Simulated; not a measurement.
Pt2W: geometry relaxation

- system: Pt2W (Immm, 3 atoms in the cell)
- method: DFT, PBE, all-electron LAPW, scalar-relativistic

It belongs to a series of runs on one base structure; here: cell and atoms relaxed, LAPW.

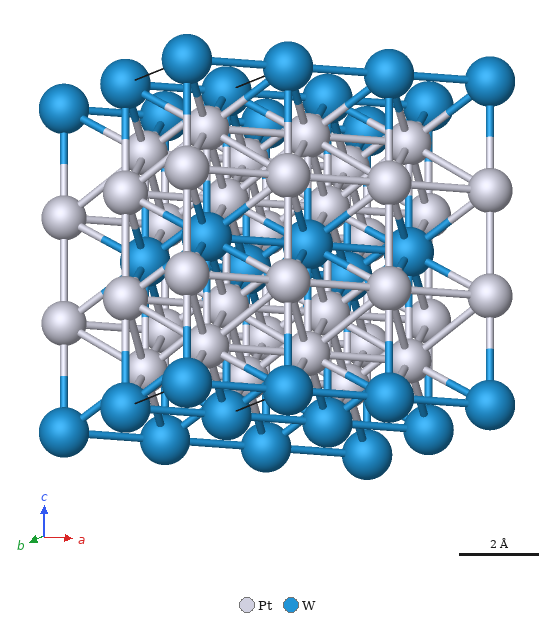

*The starting structure (ball-and-stick view of the cell 2 times as large as that of the calculation, set on its symmetry axes, repeated 3 × 2 × 1, seen at an oblique angle).*

Near neighbours in the crystal (not all of them lie inside the picture): Pt has 7 Pt at 2.72 to 2.83 Å and 5 W at 2.79 to 2.81 Å; W has 10 Pt at 2.79 to 2.81 Å and 2 W at 2.79 Å.

### What the run reported

```json
{"quantity": "outcome", "value": "refused by the program"}
{"quantity": "space group (tolerance 0.01 Å)", "value": "Immm (71)"}
{"quantity": "hardware", "value": "1 thread of Arm Neoverse V1, 24 GiB of memory available, shared host"}
```

The program refused the input: “memory limit exceeded: the `scf loop` phase needs 5.47 GiB against the run's memory maximum of 3.00 GiB; largest carriers: full-potential states 2.22 GiB, full-potential basis 1.87 GiB, wavefunctions 0.94 GiB, unmodelled-tail allowance 0.28 GiB, density mixer 0.05 GiB …”

### The input
```yaml
crystal:
  lattice:
    - [-1.3972120368, 1.9888053574, 4.176847966]
    - [1.3972120368, -1.9888053574, 4.176847966]
    - [1.3972120368, 1.9888053574, -4.176847966]
  atoms:
    - { symbol: Pt, position: [0.6630668139, 0.6630668139, 0.0] }
    - { symbol: Pt, position: [0.3369331861, 0.3369331861, 0.0] }
    - { symbol: W, position: [0.0, 0.0, 0.0] }
kpoints:
  mp_grid: { grid: [16, 16, 16] }
scf:
  occupations: { method: fermi_dirac, width: 0.05 }
hamiltonian:
  xc: pbe
  pseudopotentials: { kind: all_electron, lapw: { basis_error: 0.0005 } }
output:
  forces: true
  stress: true
  eigenvalues: true
relax:
  f_tol: 0.005
  max_steps: 12
  cell: {}
```

Launched with:
```bash
dft run input.yaml --threads 1 --pin off --max-ram 3072MiB --backend cpu --events-out ev --progress --plain --runs-dir out
```

### Log
```
The last accepted step is kept in [file] (removed where the run ends without a failure and the disk answers)
LAPW: plane waves up to 9.242 Å⁻¹, error target 5.0e-4 eV per atom; small_component_spin mean_spin; W in spheres of 1.344 Å, 44 of its electrons in bands, Dirac shells []; Pt in spheres of 1.321 Å, 42 of its electrons in bands, Dirac shells [] (how accurate: hamiltonian.pseudopotentials.lapw.basis_error, Limitations)
Engine: dft, aarch64-unknown-linux-gnu
Pseudopotentials: kind: all_electron
Pseudopotential: Pt, LAPW, valence charge 42, lapw/all_electron/scalar/gaussian/Pt, Koelling and Harmon's equation, gaussian nucleus
Pseudopotential: W, LAPW, valence charge 44, lapw/all_electron/scalar/gaussian/W, Koelling and Harmon's equation, gaussian nucleus
Functional definition: PBE
  parameter kappa = 0.804
  parameter beta = 0.06672455060314922
  exchange = pbe_x(kappa = kappa, mu = beta*pi^2/3)
  correlation = pbe_c(beta = beta)
Error: memory limit exceeded: the `scf loop` phase needs 5.47 GiB against the run's memory maximum of 3.00 GiB; largest carriers: full-potential states 2.22 GiB, full-potential basis 1.87 GiB, wavefunctions 0.94 GiB, unmodelled-tail allowance 0.28 GiB, density mixer 0.05 GiB; a smaller basis.ecutwfc or, where none is typed, a larger hamiltonian.pseudopotentials.lapw.basis_error lowers the `full-potential` rows, and so do fewer k-points and bands; wavefunction blocks cannot be spilled: the run varies the cell
with nothing else changed it takes a maximum of at least 5.48 GiB, with nothing to spare, and 6.02 GiB leaves up to a tenth: --max-ram 6.02GiB where that set the maximum, else more of the term that did, and with no share typed, where 6.02 GiB is over 0.88 of the host's memory or its container's limit, a share of 0.88 or more that holds the maximum too (--max-ram-frac F), where one does; The budget is ten elevenths of this run's memory maximum, which was set by `override`, `--max-ram`. Only more of that lifts it, as far as the next of its terms, where there is one: `probe`, the memory found free on the host or within its container's limit (plus what this process already holds); `hard-limit-fraction`, `--max-ram-frac`'s share of the host's memory or its container's limit, at most the whole. Or run on fewer --threads (every phase holds memory for each worker), or reduce the deck (k-points, bands, cutoff, basis.xc_grid; a resume cannot: its deck is fixed); --dry-run prints the memory plan (there is none under scf.eigensolver.kind: dense, nor of a phonons: deck that is refused for the q-mesh of its integrals; under relax.cell it leaves out what runs after the relaxation; the manual's page Python interface lists what else it leaves out, under The engine at run.memory_plan())
```

Cost: the run behind this (3 atoms in its input) lasted 2.4 s of wall time on one thread of Arm Neoverse V1. The machine was shared with other jobs. The program was a development build.
